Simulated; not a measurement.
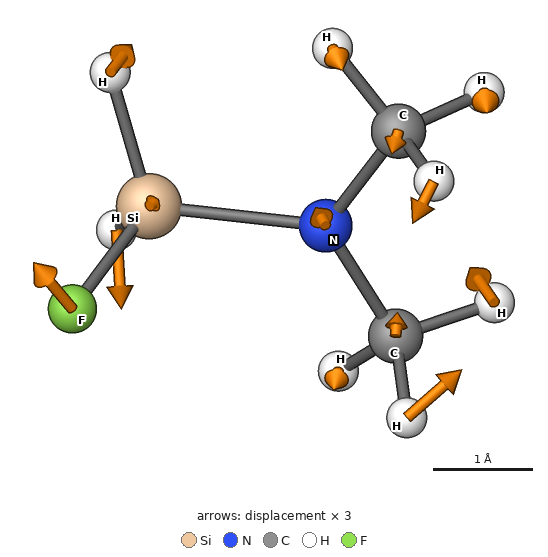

A relaxation of C$_{2}$H$_{8}$FNSi. The starting structure is drawn; orange arrows show the displacements, 3 times their true length. The two geometries are superimposed by the best rigid fit.

A ball-and-stick model, seen at a tilt.

The run prepares the start of a later molecular dynamics calculation, from a guessed geometry.

Method: RKS PBE0/6-31G. Set-up: no spin polarisation; force threshold 0.02 eV/Å; at most 40 steps.

Question: What happened in the run?

Answer: An H atom moves most after the best rigid fit: 0.27 Å. Largest moves by element: H 0.27 Å, F 0.25 Å, N 0.11 Å, C 0.09 Å, Si 0.06 Å. Near-neighbour distances that change, for instance: F–Si 1.589 → 1.707 Å, N–Si 1.820 → 1.742 Å, H–Si 1.460 → 1.496 Å, C–H 1.110 → 1.094 Å. Among the angles between lasting bonds that change: H–Si–H 109.5° → 116.5°, N–Si–F 109.5° → 115.1°, C–N–C 120.0° → 114.8°. After 4 accepted moves (6 points after the start) the energy has fallen by 10.8 kcal/mol. The largest force component goes from 3.7 to 0.019 eV/Å. The line search rejected the trial steps at points 3, 5 of the run, counted from 0. The run took 32 s on 1 thread of Arm Neoverse V2, with other jobs on the host, peak memory 0.17 GiB.

Limits of the set-up: the basis has no polarisation functions, which atoms past neon need.
